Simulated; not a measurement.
# HI (hydrogen iodide) at BCCD(T)/Sapporo-TZP

Wanted: a structure relaxation of HI (hydrogen iodide). 

The results are computed with an electronic-structure code.

### Step 1. The system as given

HI: 2 atoms, total charge 0, spin state singlet. SMILES: `I`. The shape was changed from the relaxed one by the stated rule. The run starts from this shape.

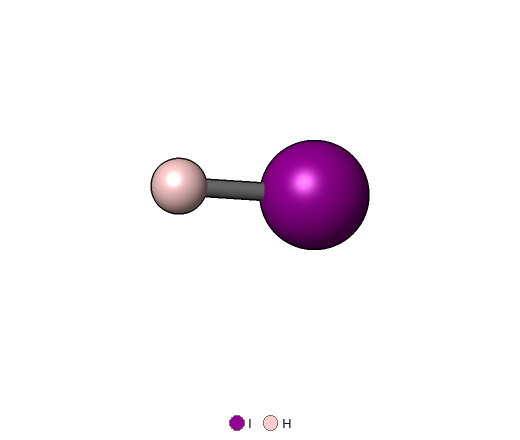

Viewed from a chosen angle; iodine purple, hydrogen pink.

### Step 2. A structure relaxation at BCCD(T)/Sapporo-TZP

input.yaml

```yaml
crystal:
  periodic: [false, false, false]
  atoms:
    - {symbol: I, position_ang: [-0.636499, 0.177122, -0.179390]}
    - {symbol: H, position_ang: [0.689076, -0.115930, 0.413304]}
basis:
  gaussian: {orbitals: Sapporo-TZP.json}
correlation: {method: bccd_t, electrons: outside_noble_gas, diis_vectors: 5}
scf: {lower_state_search: light}
relax: {}
accuracy: high
```

The basis set Sapporo-TZP is read from a file made from the Basis Set Exchange's data (not shown).

The run is started by

```console
$ dft run input.yaml --threads 1 --pin off --max-ram 2610MiB --events-out events.jsonl --progress --plain --runs-dir runs
```

Log:

```text
Warning: RAYON_NUM_THREADS=1 ignored (pool sized by the plan → 1); use --threads N
The last accepted step is kept in runs//last_step.txt (removed where the run ends without a failure and the disk answers)
[... 40 lines left out ...]
23 core orbitals not correlated: weight in the atoms' cores, before any rotation towards them, 1.000 or more for the frozen orbitals, at most 0.000 for the correlated occupied ones
[... 56 lines left out ...]
23 core orbitals not correlated: weight in the atoms' cores, before any rotation towards them, 1.000 or more for the frozen orbitals, at most 0.000 for the correlated occupied ones
[... 51 lines left out ...]
Total energy: -188265.30975945 eV, -6918.6225228496 hartree
[... 2 lines left out ...]
Dipole moment:     0.106401    -0.023523     0.047574 e Å
```

Run time: 38 s. Hardware: 1 thread of Arm Neoverse V1, shared host; peak memory 0.25 GiB.

The path in brief:

```tsv
step	energy from the first frame kept (eV)	largest force (eV/Å)
1	0.0000	4.0262
2	-0.2535	0.3671
3	-0.2570	0.0259
4	-0.2571	0.0006
```

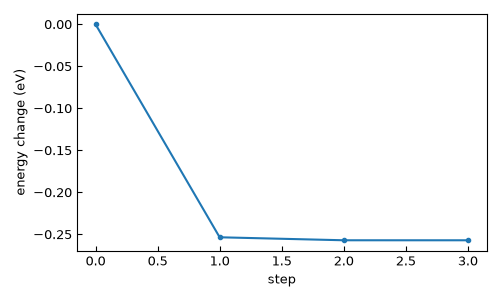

Energy along the run.

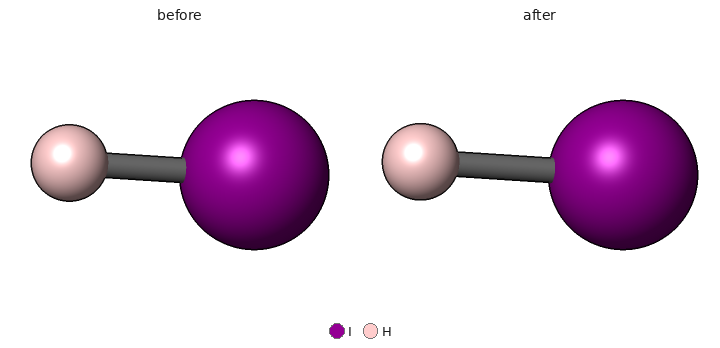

Before and after, at one scale.

After the run. Bond lengths: I1–H2 1.624 Å.

### Step 3. Outcome

At BCCD(T)/Sapporo-TZP, 23 core orbitals frozen:

| quantity | value |
| --- | --- |
| total energy at the end | -6918.62252 Eh |
| dipole moment (correlated density) | 0.57 D |
| correlation energy (23 core orbitals frozen) | -177.0 mEh |
| bond length | 1.624 Å |
| (T) correction | -6.05 mEh |
| T1 diagnostic | 0.007 |

At the final geometry: Bond lengths: I1–H2 1.624 Å. The optimisation took 3 steps and changed the energy by -0.257 eV. The triples make up 3.4 % of the correlation energy.
